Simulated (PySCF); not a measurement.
Spin–spin coupling calculation, with input and output: CH6AsGeN

- system: CH6AsGeN
- method: BLYP/def2-TZVPP indirect spin-spin coupling, non-relativistic, IEF-PCM tetrahydrofuran (PySCF 2.14.0)

The geometry comes from this level: GFN2-xTB. It belongs to a series of runs on one base structure; here: solvent tetrahydrofuran; BLYP/def2-TZVPP; aux def2-qzvpp-jkfit. Figures and captions count atoms from 1; the log counts them from 0 in places.

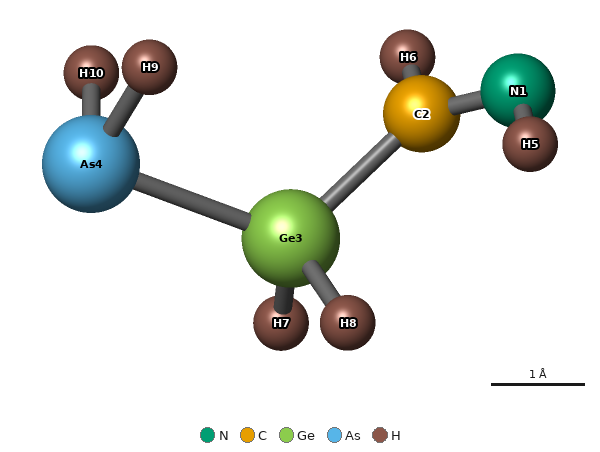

*The input geometry (ball-and-stick view, seen on its broad side; atoms are numbered from 1 in the order of the input). Sticks mark near contacts.*

Bond lengths as drawn: As–Ge 2.40 Å, As–H 1.50 Å, C–Ge 2.00 Å, C–H 1.09 Å, C–N 1.25 Å, Ge–H 1.52 to 1.53 Å and H–N 1.02 Å.

Input
```
{"job": {"kind": "j", "xc": "BLYP", "basis": "def2-TZVPP", "solvent": "tetrahydrofuran", "scf": {"aux": "def2-qzvpp-jkfit"}}, "charge": 0, "multiplicity": 1}
N     -1.793607     1.496867    -0.114912
C     -1.187893     0.550894     0.434882
Ge     0.021599    -0.789922    -0.418052
As     2.355821    -0.696735     0.117114
H     -1.651727     1.570075    -1.123850
H     -1.328572     0.465835     1.511694
H     -0.553801    -2.163451    -0.102958
H     -0.224687    -0.655053    -1.917780
H      2.341458     0.802482     0.011796
H      2.030293    -0.576337     1.579539
```

The first line tells a small driver script what to run in PySCF; the rest is the geometry in Å.

Run on 1 CPU thread, shared host.

Command:
```bash
OMP_NUM_THREADS=1 python <driver script> task.json out
```

Output
```
final grid: 80544 points
cycle   1  E = -4409.3194868256  dE = -1.050e+00  |g| = 1.087e+00  |ddm| = 2.642e+00
cycle   2  E = -4409.0853528610  dE =  2.341e-01  |g| = 1.609e+00  |ddm| = 1.801e+00
cycle   3  E = -4409.3818505058  dE = -2.965e-01  |g| = 4.367e-01  |ddm| = 1.546e+00
cycle   4  E = -4409.4230958880  dE = -4.125e-02  |g| = 8.027e-02  |ddm| = 2.992e-01
cycle   5  E = -4409.4240672141  dE = -9.713e-04  |g| = 4.011e-02  |ddm| = 9.624e-02
cycle   6  E = -4409.4244490660  dE = -3.819e-04  |g| = 9.341e-03  |ddm| = 3.506e-02
cycle   7  E = -4409.4244675169  dE = -1.845e-05  |g| = 1.896e-03  |ddm| = 1.015e-02
cycle   8  E = -4409.4244683576  dE = -8.407e-07  |g| = 4.019e-04  |ddm| = 2.441e-03
cycle   9  E = -4409.4244683913  dE = -3.369e-08  |g| = 1.348e-04  |ddm| = 5.429e-04
cycle  10  E = -4409.4244683958  dE = -4.533e-09  |g| = 3.850e-05  |ddm| = 1.854e-04
cycle  11  E = -4409.4244683962  dE = -4.193e-10  |g| = 7.618e-06  |ddm| = 4.600e-05
converged SCF energy = -4409.4244683962

Indirect spin-spin couplings (Hz)
  i      j    bonds     total        FC       PSO       DSO        SD
  0 N    1 C    1      0.809    -6.532     8.344    -0.065    -0.937
  0 N    4 H    1    -47.839   -46.686    -0.802    -0.278    -0.073
  0 N    5 H    2    -12.122   -13.572     1.441     0.172    -0.163
  0 N    6 H    3      0.340     0.218    -0.080     0.218    -0.017
  0 N    7 H    3     -1.772    -1.837     0.034     0.003     0.028
  1 C    4 H    2     -7.205    -4.233    -2.447    -0.524         -
  1 C    5 H    1    168.147   167.446    -0.484     1.185         -
  1 C    6 H    2      7.876     8.260    -0.037    -0.347         -
  1 C    7 H    2      6.762     7.184    -0.076    -0.347         -
  1 C    8 H    3      2.156     2.004    -0.078     0.230         -
  1 C    9 H    3      2.213     2.131    -0.133     0.215         -
  4 H    5 H    3     24.847    25.930     2.794    -3.877         -
  4 H    6 H    4     -1.316    -0.026     0.760    -2.050         -
  4 H    7 H    4      1.896     0.667    -1.175     2.404         -
  4 H    8 H    5      0.850     0.385    -0.132     0.597         -
  4 H    9 H    5     -0.288     0.196     0.533    -1.017         -
  5 H    6 H    3     -1.104    -0.950     0.312    -0.465         -
  5 H    7 H    3      6.610     8.518     1.411    -3.319         -
  5 H    8 H    4      0.626     0.363     0.112     0.151         -
  5 H    9 H    4      1.035     0.083    -0.537     1.489         -
  6 H    7 H    2      2.294     4.318     0.844    -2.868         -
  6 H    8 H    3      9.692    12.712     1.121    -4.141         -
  6 H    9 H    3      0.355     0.763     0.228    -0.637         -
  7 H    8 H    3     -0.240     0.331     0.266    -0.838         -
  7 H    9 H    3      8.860    11.899     1.119    -4.157         -
  8 H    9 H    2    -10.044   -10.537     0.575    -0.082         -
```

Key numbers

```tsv
quantity	value
outcome	converged
total energy	−4409.424468 hartree
HOMO	−5.48 eV
LUMO	−1.71 eV
dipole moment	1.93 D
wall time	26 s
peak memory	0.86 GiB
```

Settings noted for this run: solvent tetrahydrofuran; BLYP/def2-TZVPP; aux def2-qzvpp-jkfit. Spin–orbit coupling is left out, which matters for the heavy atoms.

Hardware: one thread of Intel Xeon Platinum 8488C. The machine was shared with other jobs.
